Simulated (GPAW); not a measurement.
## 1T-SnSSe monolayer: dipole along the normal against field, fitted and tested on a withheld row

System: 1T-SnSSe monolayer, 1 Se, 1 Sn and 1 S in the cell. Cell as run: a = 3.781, b = 3.781, c = 19.070 Å, angles 90.0, 90.0, 120.0°, 3 atoms. From the study “1T-SnSSe monolayer in an electric field”.

Method: GPAW, PAW setups; layer in a repeated cell with vacuum, relaxation of atoms and in-plane cell; induced dipole against applied field (GPAW 26.7.0). Settings shared by all rows: cutoff 400 eV. The levels nearest the Fermi level on the mesh lie 1.04 eV apart, so the slab is gapped there: the smearing puts the Fermi level inside the gap, and from either face the ionisation energy is the work function plus 0.52 eV. Both are Kohn-Sham levels on the mesh, and semilocal gaps are too small, so the affinity tends to come out too large and the ionisation energy too small. The relaxation of atoms and cell ran in a fully periodic cell without the dipole layer, so the atoms of this polar layer felt a small spurious field. The layer's cell and atoms come from the relaxation; spin-orbit coupling and temperature are left out.

Computed values, one withheld:

```tsv
field (V/Å)	dipole along the normal (e·Å)
-0.2	-0.0915
-0.1	-0.0571
-0.05	-0.0400
0	-0.0229
0.05	?
0.1	0.0116
0.2	0.0460
0.3	0.0804
```

Fit the rows given and predict the dipole along the normal at field = 0.05 V/Å.

**Law.** In a weak field the induced dipole is proportional to the field, so the points should lie on a straight line whose intercept is the permanent dipole. In symbols, p = c0 + c1 F, with dipole along the normal in e·Å.

**Fit.** Least squares on 7 rows: the means are 0.0357143 for F and -0.0105 for the value; the sums about the means are Sxx = 0.183571 and Sxy = 0.063115. So c1 = Sxy/Sxx = 0.343817 and c0 = -0.0105 − c1 × 0.0357143 = -0.022779.

```tsv
field (V/Å)	computed	fit	computed − fit
-0.2	-0.0915	-0.09154	0.00004
-0.1	-0.0571	-0.05716	0.00006
-0.05	-0.0400	-0.03997	-0.00003
0	-0.0229	-0.02278	-0.00012
0.1	0.0116	0.01160	0.00000
0.2	0.0460	0.04598	0.00002
0.3	0.0804	0.08037	0.00003
```

The slope, 0.344 e Å²/V, is the response of the cell; times 14.40 eV Å it is a polarisability volume α of 4.95 Å³. Over the cell's area of 12.38 Å², 4πα/A = 5.03 Å, which in a slab model is d (1 − 1/ε).

**Prediction.** At field = 0.05 V/Å the law predicts -0.00559 e·Å. The computed value is -0.0056 e·Å, within one unit of its last digit of the prediction. The row lies between fitted rows, so this is an interpolation. The miss is of the size of the rounding of the printed values.

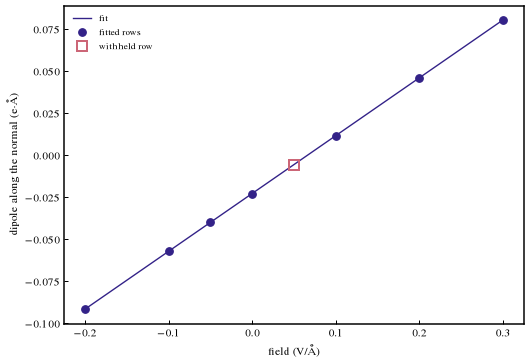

The rows, the fitted law and the withheld row.

Measured cost of this study's runs, whether or not they are used above (GPAW, whole script, PBE, SnSeS, 3 atoms, k-mesh 9×9, cutoff 400 eV): 8 runs, 23 to 71 s each, on 1 thread of Arm Neoverse V2, shared host.

[Logs are printed without paths, hosts, clocks, repeated set-up lines and the standing remarks that a program may print on its own settings, such as how far it seeks lower states.]

[Hosts, paths, dates, database ids (printed as entryN), source tags and the programs' standing remarks are cut or masked in the printed files.]
